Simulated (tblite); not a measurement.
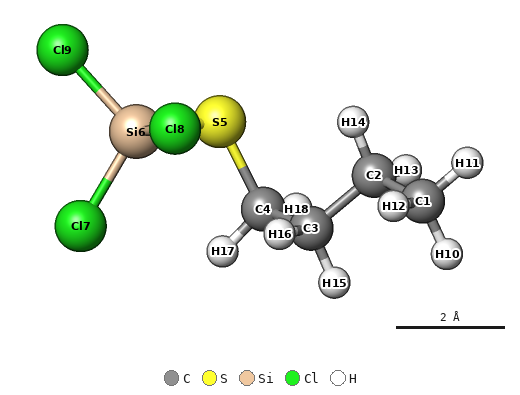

Fig. 1: The structure as given in the input (ball-and-stick view, seen at a tilt; atoms are numbered from 1 in the order of the input). Bond lengths as drawn: Cl–Si 2.03 to 2.04 Å, C–C 1.52 to 1.54 Å, C–H 1.08 to 1.11 Å, C–S 1.82 Å and S–Si 2.12 Å.

## C4H9Cl3SSi: geometry relaxation

System: C4H9Cl3SSi, SMILES CCCCS[Si](Cl)(Cl)Cl.
Method: GFN2-xTB geometry optimisation, gas phase (tblite 0.8.0).

### Input file
```
{"job": {"xc": "GFN2-xTB", "basis": "xTB", "kind": "relax"}, "charge": 0, "multiplicity": 1}
C     -2.437100    -0.511700     1.064700
C     -1.538100    -0.239800    -0.132400
C     -0.351700     0.655300     0.270600
C      0.537600     1.066600    -0.913900
S      1.321000    -0.315500    -1.792200
Si     2.857400    -1.046300    -0.530400
Cl     3.916900     0.465300     0.342500
Cl     2.120500    -2.203000     0.972500
Cl     4.199400    -2.191200    -1.560500
H     -2.869400     0.423300     1.458800
H     -3.279600    -1.158100     0.766600
H     -1.904500    -1.008200     1.876700
H     -2.119900     0.227400    -0.913900
H     -1.166600    -1.206200    -0.505000
H     -0.764200     1.590300     0.709600
H      0.227300     0.184700     1.069800
H      1.308300     1.761600    -0.556900
H     -0.066000     1.602000    -1.638100
```

The first line tells a small driver script what to run in tblite; the rest is the geometry in Å.

Launch command:
```bash
OMP_NUM_THREADS=1 python <driver script> task.json out
```

### The program's output
```
step      E/eV     max force
  0    -868.76949    1.172
  1    -868.81907    0.476
  2    -868.83377    0.195
  3    -868.83819    0.146
  4    -868.84195    0.162
  5    -868.84628    0.184
  6    -868.85018    0.135
  7    -868.85274    0.126
  8    -868.85458    0.138
  9    -868.85663    0.127
 10    -868.85888    0.121
 11    -868.86074    0.104
 12    -868.86200    0.087
 13    -868.86307    0.093
 14    -868.86430    0.105
 15    -868.86554    0.100
 16    -868.86643    0.060
 17    -868.86701    0.067
 18    -868.86755    0.060
 19    -868.86816    0.064
 20    -868.86871    0.062
 21    -868.86909    0.050
 22    -868.86936    0.037
 23    -868.86936    0.037
 24    -868.86948    0.032
 25    -868.86975    0.026
 26    -868.86983    0.026
 27    -868.87000    0.027
 28    -868.87010    0.024
 29    -868.87024    0.033
 30    -868.87039    0.032
 31    -868.87055    0.030
 32    -868.87069    0.026
 33    -868.87081    0.024
 34    -868.87092    0.022
 35    -868.87101    0.022
 36    -868.87108    0.024
 37    -868.87115    0.018
 38    -868.87123    0.023
 39    -868.87133    0.030
 40    -868.87143    0.026
 41    -868.87151    0.020
 42    -868.87160    0.022
 43    -868.87171    0.024
 44    -868.87185    0.032
 45    -868.87202    0.030
 46    -868.87216    0.030
 47    -868.87228    0.025
 48    -868.87240    0.031
 49    -868.87251    0.030
 50    -868.87261    0.023
 51    -868.87268    0.023
 52    -868.87278    0.030
 53    -868.87293    0.041
 54    -868.87315    0.048
 55    -868.87339    0.041
 56    -868.87359    0.033
 57    -868.87378    0.042
 58    -868.87401    0.052
 59    -868.87432    0.052
 60    -868.87468    0.045
 61    -868.87504    0.039
 62    -868.87537    0.050
 63    -868.87567    0.056
 64    -868.87592    0.047
 65    -868.87613    0.036
 66    -868.87631    0.036
 67    -868.87648    0.044
 68    -868.87664    0.045
 69    -868.87679    0.036
 70    -868.87694    0.027
 71    -868.87710    0.036
 72    -868.87726    0.032
 73    -868.87739    0.030
 74    -868.87748    0.022
 75    -868.87758    0.034
 76    -868.87770    0.044
 77    -868.87782    0.036
 78    -868.87791    0.024
 79    -868.87796    0.017
 80    -868.87800    0.019
 81    -868.87806    0.024
 82    -868.87813    0.024
 83    -868.87819    0.019
 84    -868.87823    0.018
 85    -868.87827    0.017
 86    -868.87831    0.016
 87    -868.87835    0.017
 88    -868.87838    0.013
 89    -868.87841    0.013
 90    -868.87843    0.016
 91    -868.87846    0.018
 92    -868.87849    0.015
 93    -868.87851    0.011
 94    -868.87853    0.011
 95    -868.87856    0.017
 96    -868.87858    0.021
 97    -868.87861    0.016
 98    -868.87862    0.007
 99    -868.87863    0.008
100    -868.87865    0.010
101    -868.87866    0.011
102    -868.87867    0.009
103    -868.87868    0.007
104    -868.87869    0.011
105    -868.87870    0.011
106    -868.87871    0.008
107    -868.87872    0.006
108    -868.87873    0.006
109    -868.87873    0.010
110    -868.87875    0.014
111    -868.87877    0.014
112    -868.87879    0.014
113    -868.87882    0.016
114    -868.87885    0.015
115    -868.87889    0.023
116    -868.87895    0.026
117    -868.87901    0.020
118    -868.87905    0.015
119    -868.87909    0.017
120    -868.87914    0.023
121    -868.87921    0.027
122    -868.87928    0.022
123    -868.87932    0.013
124    -868.87934    0.010
125    -868.87936    0.012
126    -868.87938    0.013
127    -868.87940    0.012
128    -868.87942    0.007
129    -868.87942    0.006
130    -868.87943    0.005
131    -868.87943    0.005
132    -868.87943    0.004
133    -868.87944    0.003
```

### Trajectory as extended XYZ (Å, eV, eV/Å), 12 frames, from step=0 to step=133
```
18
Properties=species:S:1:pos:R:3:forces:R:3 step=0 energy=-868.76949
C    -2.4371   -0.5117    1.0647   -0.6890   0.0500   0.1590
C    -1.5381   -0.2398   -0.1324    0.5790  -0.3640   0.4700
C    -0.3517    0.6553    0.2706   -0.4090   0.4130  -0.0750
C     0.5376    1.0666   -0.9139   -0.1510   0.4050   1.0890
S     1.3210   -0.3155   -1.7922   -0.2090  -0.0940  -0.6290
Si    2.8574   -1.0463   -0.5304    0.6350  -0.2330   0.4760
Cl    3.9169    0.4653    0.3425   -0.1770  -0.0600  -0.0940
Cl    2.1205   -2.2030    0.9725   -0.0070   0.0690  -0.0740
Cl    4.1994   -2.1912   -1.5605   -0.3670   0.2420   0.0700
H    -2.8694    0.4233    1.4588    0.2300  -0.3410  -0.1590
H    -3.2796   -1.1581    0.7666    0.3610   0.2380   0.1220
H    -1.9045   -1.0082    1.8767    0.0210   0.0760  -0.1520
H    -2.1199    0.2274   -0.9139   -0.0520   0.1870  -0.2540
H    -1.1666   -1.2062   -0.5050   -0.0010   0.3030  -0.0140
H    -0.7642    1.5903    0.7096    0.2070  -0.3680  -0.2770
H     0.2273    0.1847    1.0698    0.0480  -0.1190  -0.2370
H     1.3083    1.7616   -0.5569    0.0210  -0.2550  -0.1260
H    -0.0660    1.6020   -1.6381   -0.0400  -0.1510  -0.2970
18
Properties=species:S:1:pos:R:3:forces:R:3 step=12 energy=-868.86200
C    -2.4384   -0.5135    1.0595   -0.0140  -0.0110   0.0130
C    -1.5198   -0.2372   -0.1257   -0.0080  -0.0240   0.0340
C    -0.3527    0.6587    0.2784   -0.0060  -0.0090   0.0180
C     0.5321    1.0616   -0.8888    0.0040   0.0050   0.0050
S     1.3097   -0.3395   -1.7976   -0.0470   0.0420   0.0600
Si    2.8545   -1.0393   -0.4780   -0.0440  -0.0040  -0.0380
Cl    3.8599    0.5126    0.3483   -0.0520  -0.0170   0.0110
Cl    2.0942   -2.1948    0.9997    0.0220   0.0230   0.0340
Cl    4.1031   -2.1481   -1.6032    0.0000   0.0020   0.0170
H    -2.8543    0.4133    1.4494    0.0200   0.0210  -0.0170
H    -3.2653   -1.1560    0.7687    0.0110  -0.0170  -0.0500
H    -1.8953   -1.0050    1.8634    0.0370  -0.0030  -0.0150
H    -2.0892    0.2458   -0.9243    0.0410  -0.0340   0.0250
H    -1.1233   -1.1778   -0.5119   -0.0530  -0.0020  -0.0320
H    -0.7476    1.5760    0.7236    0.0270   0.0380  -0.0200
H     0.2441    0.1575    1.0429    0.0270  -0.0330  -0.0100
H     1.3302    1.7217   -0.5544    0.0420  -0.0020  -0.0540
H    -0.0507    1.5604   -1.6619   -0.0080   0.0230   0.0170
18
Properties=species:S:1:pos:R:3:forces:R:3 step=24 energy=-868.86948
C    -2.4270   -0.5178    1.0531   -0.0120  -0.0010   0.0130
C    -1.5064   -0.2353   -0.1263    0.0000   0.0020   0.0120
C    -0.3369    0.6568    0.2832    0.0070  -0.0030   0.0000
C     0.5353    1.0649   -0.8910   -0.0120  -0.0040  -0.0060
S     1.2721   -0.3533   -1.7972    0.0080   0.0050   0.0060
Si    2.8181   -1.0414   -0.4748   -0.0140   0.0010  -0.0040
Cl    3.7970    0.5241    0.3590   -0.0160   0.0090  -0.0140
Cl    2.1007   -2.1794    1.0390   -0.0080  -0.0090  -0.0090
Cl    4.0724   -2.1371   -1.6035    0.0120  -0.0140   0.0210
H    -2.8437    0.4086    1.4417   -0.0090   0.0100   0.0120
H    -3.2482   -1.1618    0.7505   -0.0060  -0.0090  -0.0090
H    -1.8830   -1.0109    1.8554    0.0150  -0.0040  -0.0050
H    -2.0714    0.2543   -0.9226    0.0060  -0.0020   0.0050
H    -1.1243   -1.1781   -0.5214    0.0210   0.0170  -0.0180
H    -0.7249    1.5742    0.7355    0.0120  -0.0150   0.0100
H     0.2667    0.1428    1.0342    0.0050   0.0110   0.0040
H     1.3536    1.7119   -0.5778   -0.0220  -0.0060  -0.0070
H    -0.0590    1.5739   -1.6486    0.0150   0.0130  -0.0110
18
Properties=species:S:1:pos:R:3:forces:R:3 step=36 energy=-868.87108
C    -2.4239   -0.5229    1.0553    0.0070   0.0010  -0.0030
C    -1.5043   -0.2300   -0.1233    0.0060   0.0020  -0.0010
C    -0.3329    0.6602    0.2837    0.0090  -0.0010   0.0090
C     0.5341    1.0679   -0.8947   -0.0070  -0.0010  -0.0010
S     1.2688   -0.3511   -1.8021   -0.0030  -0.0130  -0.0200
Si    2.8085   -1.0447   -0.4767    0.0050  -0.0030   0.0070
Cl    3.7721    0.5364    0.3447   -0.0030  -0.0020   0.0120
Cl    2.0843   -2.1882    1.0296   -0.0120   0.0060   0.0070
Cl    4.0839   -2.1516   -1.5718   -0.0070   0.0080  -0.0010
H    -2.8440    0.4004    1.4496    0.0040  -0.0120   0.0070
H    -3.2432   -1.1680    0.7473    0.0120   0.0060   0.0020
H    -1.8769   -1.0201    1.8534    0.0010   0.0050  -0.0100
H    -2.0708    0.2633   -0.9159   -0.0070   0.0020   0.0020
H    -1.1175   -1.1670   -0.5272   -0.0050  -0.0060  -0.0080
H    -0.7152    1.5756    0.7437    0.0010   0.0030  -0.0040
H     0.2761    0.1444    1.0287    0.0030  -0.0060   0.0150
H     1.3520    1.7154   -0.5830   -0.0060  -0.0010  -0.0100
H    -0.0599    1.5762   -1.6530    0.0010   0.0110  -0.0020
18
Properties=species:S:1:pos:R:3:forces:R:3 step=48 energy=-868.87240
C    -2.4062   -0.5338    1.0584    0.0040   0.0040  -0.0070
C    -1.4990   -0.2213   -0.1239    0.0100   0.0080  -0.0070
C    -0.3220    0.6621    0.2809    0.0080   0.0100  -0.0040
C     0.5342    1.0666   -0.9066    0.0060  -0.0070  -0.0120
S     1.2612   -0.3554   -1.8179    0.0090   0.0050   0.0290
Si    2.7850   -1.0449   -0.4696   -0.0170   0.0070  -0.0030
Cl    3.7334    0.5396    0.3627    0.0050   0.0040   0.0110
Cl    2.0356   -2.1771    1.0328   -0.0040  -0.0110   0.0030
Cl    4.0801   -2.1491   -1.5407    0.0060  -0.0130  -0.0100
H    -2.8292    0.3800    1.4699    0.0080   0.0100   0.0070
H    -3.2241   -1.1777    0.7463   -0.0010  -0.0140   0.0100
H    -1.8495   -1.0382    1.8448    0.0020  -0.0100  -0.0040
H    -2.0724    0.2869   -0.9022   -0.0160  -0.0090   0.0020
H    -1.1181   -1.1520   -0.5483   -0.0050   0.0030   0.0010
H    -0.6968    1.5790    0.7435   -0.0100   0.0100  -0.0030
H     0.2889    0.1452    1.0236    0.0040  -0.0120  -0.0060
H     1.3583    1.7121   -0.6071   -0.0200   0.0080  -0.0010
H    -0.0682    1.5747   -1.6583    0.0090   0.0070  -0.0060
18
Properties=species:S:1:pos:R:3:forces:R:3 step=60 energy=-868.87468
C    -2.3626   -0.5571    1.0707    0.0090   0.0100  -0.0150
C    -1.4997   -0.2047   -0.1346   -0.0070   0.0100   0.0030
C    -0.3174    0.6791    0.2569   -0.0090  -0.0090  -0.0150
C     0.5300    1.0834   -0.9372    0.0140  -0.0410  -0.0110
S     1.2690   -0.3504   -1.8217   -0.0120   0.0410  -0.0080
Si    2.7518   -1.0514   -0.4358   -0.0310   0.0030  -0.0130
Cl    3.6801    0.5259    0.4287    0.0200   0.0080   0.0190
Cl    1.9581   -2.1918    1.0376    0.0050  -0.0160   0.0070
Cl    4.0585   -2.1567   -1.4899    0.0280  -0.0190  -0.0040
H    -2.7747    0.3425    1.5236    0.0120  -0.0020   0.0000
H    -3.1886   -1.1958    0.7677    0.0130  -0.0100   0.0240
H    -1.7750   -1.0807    1.8221   -0.0140  -0.0040  -0.0220
H    -2.1081    0.3143   -0.8792    0.0150   0.0010   0.0100
H    -1.1248   -1.1216   -0.5952   -0.0070   0.0320   0.0150
H    -0.6812    1.5945    0.7320   -0.0180  -0.0140  -0.0160
H     0.3011    0.1509    0.9860   -0.0060   0.0310   0.0030
H     1.3483    1.7398   -0.6442   -0.0200  -0.0050  -0.0090
H    -0.0736    1.5764   -1.6991    0.0070  -0.0140   0.0300
18
Properties=species:S:1:pos:R:3:forces:R:3 step=72 energy=-868.87726
C    -2.3076   -0.5860    1.0835    0.0020   0.0050   0.0080
C    -1.5035   -0.1840   -0.1459   -0.0050   0.0040   0.0080
C    -0.3189    0.7027    0.2288   -0.0070   0.0070   0.0080
C     0.5230    1.0958   -0.9720   -0.0090   0.0140   0.0250
S     1.2850   -0.3341   -1.8355    0.0010  -0.0210  -0.0240
Si    2.7128   -1.0640   -0.4063    0.0180  -0.0060   0.0010
Cl    3.6249    0.4919    0.5165    0.0030   0.0020  -0.0040
Cl    1.8727   -2.2205    1.0293   -0.0140  -0.0100  -0.0050
Cl    4.0523   -2.1734   -1.4202   -0.0060   0.0150   0.0020
H    -2.6975    0.2954    1.5889    0.0040  -0.0100   0.0070
H    -3.1461   -1.2197    0.8049    0.0190   0.0080  -0.0110
H    -1.6799   -1.1342    1.7829   -0.0130   0.0020  -0.0010
H    -2.1448    0.3552   -0.8463   -0.0090  -0.0170  -0.0060
H    -1.1377   -1.0801   -0.6507    0.0040   0.0110   0.0010
H    -0.6846    1.6228    0.6929   -0.0070  -0.0020  -0.0010
H     0.3036    0.1879    0.9638   -0.0060   0.0120  -0.0020
H     1.3279    1.7716   -0.6883    0.0130  -0.0010  -0.0060
H    -0.0904    1.5694   -1.7379    0.0120  -0.0130  -0.0010
18
Properties=species:S:1:pos:R:3:forces:R:3 step=84 energy=-868.87823
C    -2.2852   -0.5984    1.0904   -0.0010  -0.0030   0.0010
C    -1.5036   -0.1738   -0.1455    0.0030  -0.0010   0.0040
C    -0.3233    0.7216    0.2206    0.0010   0.0050  -0.0030
C     0.5226    1.0995   -0.9826    0.0070  -0.0060  -0.0060
S     1.2856   -0.3378   -1.8368    0.0000  -0.0090   0.0020
Si    2.6996   -1.0721   -0.3948   -0.0060   0.0010  -0.0080
Cl    3.6034    0.4775    0.5462   -0.0090  -0.0030   0.0040
Cl    1.8259   -2.2402    1.0108    0.0060  -0.0020   0.0030
Cl    4.0575   -2.1690   -1.3967   -0.0030   0.0010   0.0000
H    -2.6678    0.2716    1.6201    0.0000  -0.0020   0.0010
H    -3.1261   -1.2277    0.8107   -0.0050  -0.0020   0.0010
H    -1.6470   -1.1604    1.7684    0.0000   0.0000   0.0060
H    -2.1633    0.3623   -0.8314    0.0110  -0.0130  -0.0060
H    -1.1326   -1.0606   -0.6627   -0.0080   0.0040  -0.0060
H    -0.6936    1.6468    0.6700   -0.0010   0.0080   0.0010
H     0.2966    0.2187    0.9659    0.0060   0.0070  -0.0060
H     1.3301    1.7758   -0.7072   -0.0030   0.0030   0.0050
H    -0.0875    1.5627   -1.7570    0.0010   0.0090   0.0080
18
Properties=species:S:1:pos:R:3:forces:R:3 step=96 energy=-868.87858
C    -2.2793   -0.6020    1.0925    0.0030  -0.0010   0.0000
C    -1.5000   -0.1736   -0.1439    0.0020   0.0020   0.0020
C    -0.3241    0.7302    0.2176    0.0020   0.0020   0.0010
C     0.5240    1.1023   -0.9860    0.0010  -0.0040   0.0000
S     1.2779   -0.3420   -1.8372   -0.0030   0.0050  -0.0040
Si    2.6902   -1.0769   -0.3951   -0.0020  -0.0050   0.0200
Cl    3.5836    0.4717    0.5583   -0.0060  -0.0020  -0.0040
Cl    1.8214   -2.2525    1.0087    0.0030   0.0040  -0.0120
Cl    4.0557   -2.1643   -1.3965   -0.0020   0.0000  -0.0020
H    -2.6613    0.2655    1.6268    0.0030  -0.0020  -0.0070
H    -3.1207   -1.2302    0.8113    0.0000   0.0010   0.0030
H    -1.6405   -1.1670    1.7677    0.0010   0.0040   0.0000
H    -2.1627    0.3563   -0.8315    0.0040  -0.0020  -0.0010
H    -1.1259   -1.0593   -0.6610    0.0020   0.0020   0.0030
H    -0.6987    1.6577    0.6590   -0.0030  -0.0010   0.0000
H     0.2987    0.2372    0.9671   -0.0050  -0.0050   0.0000
H     1.3355    1.7732   -0.7089   -0.0050   0.0010  -0.0040
H    -0.0825    1.5703   -1.7604    0.0030  -0.0010   0.0040
18
Properties=species:S:1:pos:R:3:forces:R:3 step=108 energy=-868.87873
C    -2.2696   -0.6049    1.0936    0.0020   0.0010   0.0010
C    -1.4963   -0.1728   -0.1450    0.0000   0.0000   0.0010
C    -0.3234    0.7352    0.2151   -0.0010  -0.0010   0.0000
C     0.5242    1.1049   -0.9894   -0.0030   0.0000   0.0000
S     1.2758   -0.3408   -1.8389    0.0040   0.0000   0.0020
Si    2.6792   -1.0805   -0.3898    0.0010   0.0000  -0.0050
Cl    3.5625    0.4689    0.5709    0.0010  -0.0040   0.0030
Cl    1.8066   -2.2647    1.0028   -0.0030   0.0010  -0.0020
Cl    4.0504   -2.1621   -1.3902    0.0020   0.0010   0.0020
H    -2.6499    0.2617    1.6304   -0.0040  -0.0020  -0.0020
H    -3.1111   -1.2346    0.8163    0.0020   0.0030   0.0020
H    -1.6258   -1.1688    1.7648    0.0000   0.0010   0.0040
H    -2.1625    0.3547   -0.8310    0.0010   0.0000  -0.0010
H    -1.1196   -1.0565   -0.6633    0.0020   0.0000   0.0020
H    -0.7003    1.6633    0.6533   -0.0030  -0.0020   0.0000
H     0.2985    0.2451    0.9673    0.0040  -0.0010  -0.0040
H     1.3358    1.7767   -0.7149   -0.0020  -0.0010  -0.0020
H    -0.0834    1.5715   -1.7636    0.0010   0.0030  -0.0010
18
Properties=species:S:1:pos:R:3:forces:R:3 step=120 energy=-868.87914
C    -2.2590   -0.5998    1.0997    0.0060   0.0000   0.0030
C    -1.4820   -0.1843   -0.1422   -0.0020  -0.0010   0.0010
C    -0.3210    0.7407    0.2117    0.0020  -0.0030  -0.0060
C     0.5211    1.1164   -0.9944    0.0120  -0.0140  -0.0110
S     1.2752   -0.3262   -1.8501    0.0100   0.0140   0.0130
Si    2.6610   -1.0878   -0.3935    0.0010   0.0150  -0.0170
Cl    3.5315    0.4440    0.6068   -0.0050   0.0000   0.0020
Cl    1.7645   -2.2950    0.9621   -0.0050  -0.0080   0.0080
Cl    4.0541   -2.1480   -1.3868   -0.0050  -0.0030  -0.0030
H    -2.6538    0.2730    1.6154   -0.0130   0.0010  -0.0070
H    -3.0896   -1.2477    0.8317    0.0020   0.0060   0.0010
H    -1.6113   -1.1383    1.7877    0.0000  -0.0110   0.0050
H    -2.1469    0.3252   -0.8429   -0.0040  -0.0040   0.0040
H    -1.0932   -1.0737   -0.6415   -0.0040   0.0010   0.0030
H    -0.7117    1.6642    0.6473    0.0080   0.0060  -0.0030
H     0.3090    0.2618    0.9643   -0.0010   0.0010   0.0060
H     1.3324    1.7887   -0.7203   -0.0040   0.0020  -0.0010
H    -0.0888    1.5833   -1.7667    0.0010  -0.0020   0.0040
18
Properties=species:S:1:pos:R:3:forces:R:3 step=133 energy=-868.87944
C    -2.2561   -0.5953    1.1046    0.0000  -0.0010   0.0000
C    -1.4723   -0.1935   -0.1377    0.0010   0.0020   0.0010
C    -0.3174    0.7416    0.2100    0.0020   0.0000   0.0000
C     0.5218    1.1214   -0.9971   -0.0010   0.0030   0.0000
S     1.2831   -0.3115   -1.8594   -0.0020  -0.0010  -0.0010
Si    2.6531   -1.0896   -0.3985    0.0010   0.0000   0.0020
Cl    3.5124    0.4300    0.6295    0.0000  -0.0010   0.0000
Cl    1.7424   -2.3122    0.9351    0.0010   0.0000   0.0000
Cl    4.0523   -2.1410   -1.3923    0.0000  -0.0010   0.0000
H    -2.6659    0.2822    1.6004   -0.0010  -0.0010  -0.0020
H    -3.0780   -1.2551    0.8391    0.0000   0.0000   0.0000
H    -1.6110   -1.1168    1.8081    0.0000  -0.0010   0.0000
H    -2.1363    0.3025   -0.8487    0.0010   0.0000  -0.0010
H    -1.0770   -1.0883   -0.6222   -0.0010   0.0020   0.0020
H    -0.7134    1.6653    0.6409    0.0000  -0.0030   0.0010
H     0.3161    0.2710    0.9651    0.0000   0.0010   0.0020
H     1.3291    1.7980   -0.7218    0.0000   0.0020  -0.0010
H    -0.0917    1.5879   -1.7667   -0.0020  -0.0010  -0.0020
```

### Results in brief

- outcome: converged
- total energy: −868.8794 eV
- hardware: 1 CPU thread, shared host
- wall time: 1.6 s
- peak memory: 0.19 GiB

Hardware: one thread of Arm Neoverse V1. The machine was shared with other jobs.
